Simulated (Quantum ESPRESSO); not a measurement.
# Electron bands of WTeS

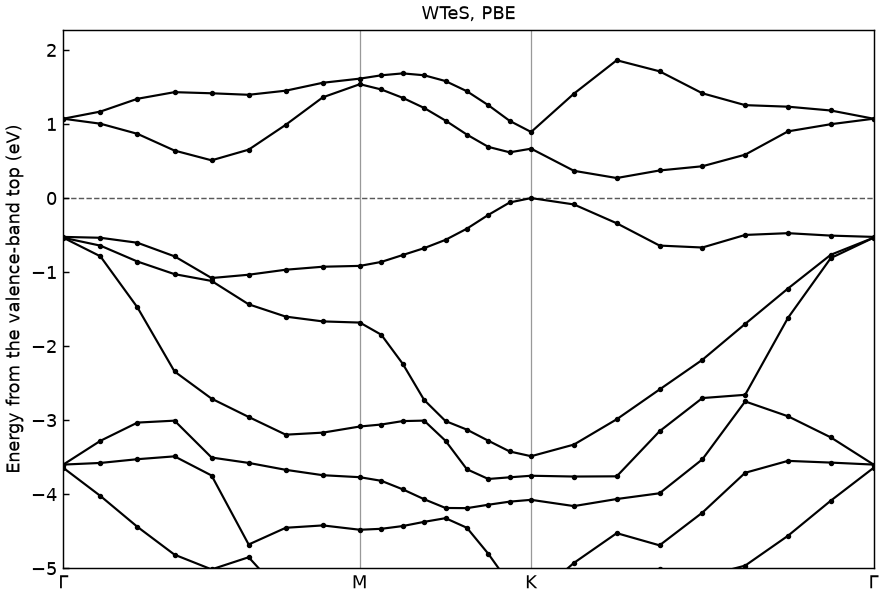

A single layer of WTeS with a hexagonal cell, 3.5 Å from its lowest to its highest nuclei; a = 3.330 Å in the plane. The bands below were calculated in Quantum ESPRESSO with the PBE functional (a plane-wave cutoff of 1197 eV). Dots are the computed points. Zero is the top of the valence band.

Along this path the valence-band top lies at K and the conduction-band bottom between K and Γ (about 25 % of the way from K). The gap between them is 0.27 eV and indirect; the smallest vertical gap is 0.45 eV, between K and Γ (about 12 % of the way from K). Spin–orbit coupling is left out.

| point | highest filled (eV) | lowest empty (eV) | difference (eV) |
| --- | --- | --- | --- |
| Γ | −0.52 | 1.07 | 1.60 |
| M | −0.92 | 1.54 | 2.45 |
| K | 0.00 | 0.67 | 0.67 |

Measured cost of this study's runs, whether or not they are used above (Quantum ESPRESSO's pw.x, PBE, TeWS, 3 atoms, cutoff 88 Ry), all on 4 MPI ranks of Arm Neoverse V2, shared host:

| run | k-mesh | wall time |
| --- | --- | --- |
| SCF | 12×12×1 | 39 s |
| bands at fixed density | – | 13 s |

Each time is that of one step. Some steps read the files of earlier runs, which need not all be listed here.

[This study's Quantum ESPRESSO runs used version 7.5.]
